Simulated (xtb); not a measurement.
## Run report: CH$_{8}$B$_{2}$, property calculation

The run: property calculation of CH$_{8}$B$_{2}$ (diborane mono Me). Method and program: GFN2-xTB (xtb 6.7.1).

The geometry comes from this level: GFN2-xTB.

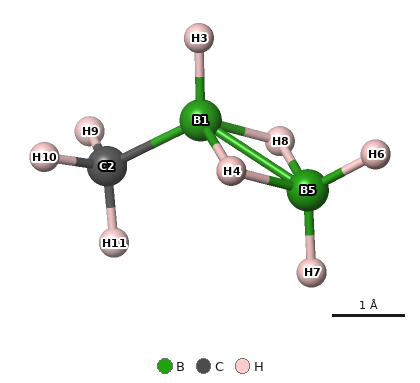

**Figure 1.** The structure (ball-and-stick view, seen at a tilt; atoms are numbered from 1 in the order of the input). Bond lengths as drawn: B–B 1.82 Å, B–C 1.60 Å, B–H 1.17 to 1.33 Å and C–H 1.09 Å.

**Input (struc.xyz)**
```
11

B     -0.37632     0.46542     0.01647
C     -0.99374    -0.83368     0.71175
H     -1.03445     1.44094    -0.00615
H      0.84469     0.74531     0.47188
B      1.28243     0.47871    -0.72467
H      1.70833     1.44999    -1.22947
H      1.96056    -0.48034    -0.71748
H      0.10030     0.20494    -1.19817
H     -1.91517    -1.14375     0.22134
H     -1.25609    -0.63939     1.75094
H     -0.32054    -1.68815     0.70357
```

Command:
```bash
xtb struc.xyz --gfn2 --ceh | tee out.txt
```

**Output**
```
* xtb version 6.7.1
   ID    Z sym.   atoms
    1    5 B      1, 5
    2    6 C      2
    3    1 H      3, 4, 6-11

           -------------------------------------------------
          |                Calculation Setup                |
           -------------------------------------------------

          program call               : xtb struc.xyz --gfn2 --ceh
          coordinate file            : struc.xyz
          omp threads                :                     1

------------------------------------
 Calculation of CEH charges
 CEH charges written to ceh.charges
------------------------------------

           -------------------------------------------------
          |                 G F N 2 - x T B                 |
           -------------------------------------------------

      * Hamiltonian:
        H0-scaling (s, p, d)           1.850000    2.230000    2.230000
        zeta-weighting                 0.500000
      * Dispersion:
        s8                             2.700000
        a1                             0.520000
        a2                             5.000000
        s9                             5.000000
      * Repulsion:
        kExp                           1.500000    1.000000
        rExp                           1.000000
      * Coulomb:
        alpha                          2.000000
        third order                    shell-resolved
        anisotropic                    true
        a3                             3.000000
        a5                             4.000000
        cn-shift                       1.200000
        cn-exp                         4.000000
        max-rad                        5.000000

          ...................................................
          :                      SETUP                      :
          :.................................................:
          :  # basis functions                  20          :
          :  # atomic orbitals                  20          :
          :  # shells                           14          :
          :  # electrons                        18          :
          :  max. iterations                   250          :
          :  Hamiltonian                  GFN2-xTB          :
          :  restarted?                      false          :
          :  GBSA solvation                  false          :
          :  PC potential                    false          :
          :  electronic temp.          300.0000000     K    :
          :  accuracy                    1.0000000          :
          :  -> integral cutoff          0.2500000E+02      :
          :  -> integral neglect         0.1000000E-07      :
          :  -> SCF convergence          0.1000000E-05 Eh   :
          :  -> wf. convergence          0.1000000E-03 e    :
          :  Broyden damping             0.4000000          :
          :  net charge                          0          :
          :  unpaired electrons                  0          :
          ...................................................

 iter      E             dE          RMSdq      gap      omega  full diag
   1     -8.4145305 -0.841453E+01  0.879E+00    7.79       0.0  T
   2     -8.7444177 -0.329887E+00  0.612E+00    5.03       1.0  T
   3     -8.7490653 -0.464754E-02  0.319E+00    5.55       1.0  T
   4     -8.7217099  0.273554E-01  0.230E+00    5.23       1.0  T
   5     -8.7718457 -0.501358E-01  0.434E-01    5.57       1.0  T
   6     -8.7726755 -0.829799E-03  0.182E-01    5.69       1.0  T
   7     -8.7727427 -0.671558E-04  0.847E-02    5.64       1.0  T
   8     -8.7727992 -0.565329E-04  0.159E-02    5.66       1.9  T
   9     -8.7727957  0.348138E-05  0.184E-02    5.65       1.6  T
  10     -8.7728000 -0.424967E-05  0.196E-03    5.66      15.4  T
  11     -8.7728000 -0.403853E-07  0.291E-04    5.66     103.7  T
  12     -8.7728000  0.160236E-09  0.178E-04    5.66     169.5  T

   *** convergence criteria satisfied after 12 iterations ***

         #    Occupation            Energy/Eh            Energy/eV
      -------------------------------------------------------------
         1        2.0000           -0.5670872             -15.4312
       ...           ...                  ...                  ...
         3        2.0000           -0.4759752             -12.9519
         4        2.0000           -0.4622079             -12.5773
         5        2.0000           -0.4566381             -12.4258
         6        2.0000           -0.4243450             -11.5470
         7        2.0000           -0.4229724             -11.5097
         8        2.0000           -0.4126191             -11.2279
         9        2.0000           -0.4049751             -11.0199 (HOMO)
        10                         -0.1969322              -5.3588 (LUMO)
        11                          0.1211464               3.2966
        12                          0.1471217               4.0034
        13                          0.2015076               5.4833
        14                          0.2131846               5.8010
       ...                                ...                  ...
        20                          0.5063725              13.7791
      -------------------------------------------------------------
                  HL-Gap            0.2080428 Eh            5.6611 eV
             Fermi-level           -0.3009536 Eh           -8.1894 eV

 SCC (total)                   0 d,  0 h,  0 min,  0.004 sec
 SCC setup                      ...        0 min,  0.000 sec (  1.676%)
 Dispersion                     ...        0 min,  0.000 sec (  1.121%)
 classical contributions        ...        0 min,  0.000 sec (  0.268%)
 integral evaluation            ...        0 min,  0.000 sec ( 10.776%)
 iterations                     ...        0 min,  0.002 sec ( 50.899%)
 molecular gradient             ...        0 min,  0.001 sec ( 33.255%)
 printout                       ...        0 min,  0.000 sec (  1.704%)

         :::::::::::::::::::::::::::::::::::::::::::::::::::::
         ::                     SUMMARY                     ::
         :::::::::::::::::::::::::::::::::::::::::::::::::::::
         :: total energy              -8.660901546245 Eh    ::
         :: gradient norm              0.000465719129 Eh/a0 ::
         :: HOMO-LUMO gap              5.661134014006 eV    ::
         ::.................................................::
         :: SCC energy                -8.772798479331 Eh    ::
         :: -> isotropic ES            0.045662957196 Eh    ::
         :: -> anisotropic ES          0.005856486766 Eh    ::
         :: -> anisotropic XC          0.004876123033 Eh    ::
         :: -> dispersion             -0.004157496300 Eh    ::
         :: repulsion energy           0.111896933086 Eh    ::
         :: add. restraining           0.000000000000 Eh    ::
         :: total charge               0.000000000000 e     ::
         :::::::::::::::::::::::::::::::::::::::::::::::::::::

           -------------------------------------------------
          |                Property Printout                |
           -------------------------------------------------

    * Orbital Energies and Occupations

         #    Occupation            Energy/Eh            Energy/eV
      -------------------------------------------------------------
         1        2.0000           -0.5670872             -15.4312
         2        2.0000           -0.5255749             -14.3016
         3        2.0000           -0.4759752             -12.9519
         4        2.0000           -0.4622079             -12.5773
         5        2.0000           -0.4566381             -12.4258
         6        2.0000           -0.4243450             -11.5470
         7        2.0000           -0.4229724             -11.5097
         8        2.0000           -0.4126191             -11.2279
         9        2.0000           -0.4049751             -11.0199 (HOMO)
        10                         -0.1969322              -5.3588 (LUMO)
        11                          0.1211464               3.2966
        12                          0.1471217               4.0034
        13                          0.2015076               5.4833
        14                          0.2131846               5.8010
        15                          0.2240204               6.0959
        16                          0.2608342               7.0977
        17                          0.3207347               8.7276
        18                          0.3396935               9.2435
        19                          0.4340608              11.8114
        20                          0.5063725              13.7791
      -------------------------------------------------------------
                  HL-Gap            0.2080428 Eh            5.6611 eV
             Fermi-level           -0.3009536 Eh           -8.1894 eV

     #   Z          covCN         q      C6AA      α(0)
     1   5 B        4.261     0.179    19.701     7.152
     2   6 C        3.671    -0.183    24.355     7.074
     3   1 H        0.937    -0.094     5.338     3.612
     4   1 H        1.605     0.034     2.515     2.476
     5   5 B        4.404     0.144    20.246     7.250
     6   1 H        0.937    -0.097     5.458     3.653
     7   1 H        0.937    -0.094     5.365     3.621
     8   1 H        1.608     0.034     2.512     2.474
     9   1 H        0.925     0.027     2.622     2.532
    10   1 H        0.925     0.027     2.625     2.534
    11   1 H        0.925     0.022     2.701     2.570

 Mol. C6AA /au·bohr⁶  :        833.034673
 Mol. C8AA /au·bohr⁸  :      18231.253561
 Mol. α(0) /au        :         44.948770

Wiberg/Mayer (AO) data.
largest (>0.10) Wiberg bond orders for each atom

 ---------------------------------------------------------------------------
     #   Z sym  total        # sym  WBO       # sym  WBO       # sym  WBO
 ---------------------------------------------------------------------------
     1   5 B    3.519 --     2 C    1.017     3 H    0.972     5 B    0.527
                             8 H    0.485     4 H    0.484
     2   6 C    3.976 --     1 B    1.017    11 H    0.989    10 H    0.976
                             9 H    0.976
     3   1 H    0.991 --     1 B    0.972
     4   1 H    0.999 --     5 B    0.504     1 B    0.484
     5   5 B    3.528 --     7 H    0.979     6 H    0.978     1 B    0.527
                             4 H    0.504     8 H    0.503
     6   1 H    0.991 --     5 B    0.978
     7   1 H    0.991 --     5 B    0.979
     8   1 H    0.999 --     5 B    0.503     1 B    0.485
     9   1 H    0.999 --     2 C    0.976
    10   1 H    0.999 --     2 C    0.976
    11   1 H    1.000 --     2 C    0.989
 ---------------------------------------------------------------------------

Topologies differ in total number of bonds
Writing topology from bond orders to xtbtopo.mol

molecular dipole:
                 x           y           z       tot (Debye)
 q only:       -0.032       0.038       0.002
   full:       -0.117      -0.084       0.078       0.416
molecular quadrupole (traceless):
                xx          xy          yy          xz          yz          zz
 q only:       -1.041       0.052      -0.244       1.409       0.755       1.285
  q+dip:       -1.933      -0.184       0.902       1.796       0.430       1.031
   full:       -2.039       0.349      -0.034       2.320       0.964       2.072

           -------------------------------------------------
          | TOTAL ENERGY               -8.660901546245 Eh   |
          | GRADIENT NORM               0.000465719129 Eh/α |
          | HOMO-LUMO GAP               5.661134014006 eV   |
           -------------------------------------------------

------------------------------------------------------------------------
------------------------------------------------------------------------
 total:
 *  cpu-time:     0 d,  0 h,  0 min,  0.011 sec
 * ratio c/w:     1.000 speedup
 SCF:
 *  cpu-time:     0 d,  0 h,  0 min,  0.004 sec
 * ratio c/w:     1.000 speedup
```

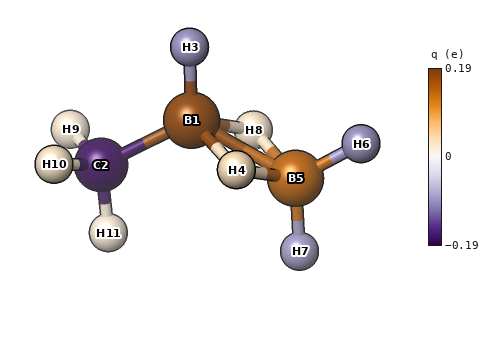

**Figure 2.** Mulliken charges, as the colour of each atom (ball-and-stick view, seen at a tilt; atoms are numbered from 1 in the order of the input). By element: B +0.14 to +0.18, C −0.18 and H −0.10 to +0.03 e.

**Summary**

- outcome: converged
- electrons treated: 18
- total energy: −8.660902 hartree
- dispersion energy: −0.004157 hartree
- basis functions: 20
- HOMO: −11.02 eV
- LUMO: −5.36 eV
- dipole moment: 0.42 D
- hardware: 1 thread of Intel Xeon (Granite Rapids), 64 GiB of memory available, shared host
- peak memory: 0.074 GiB
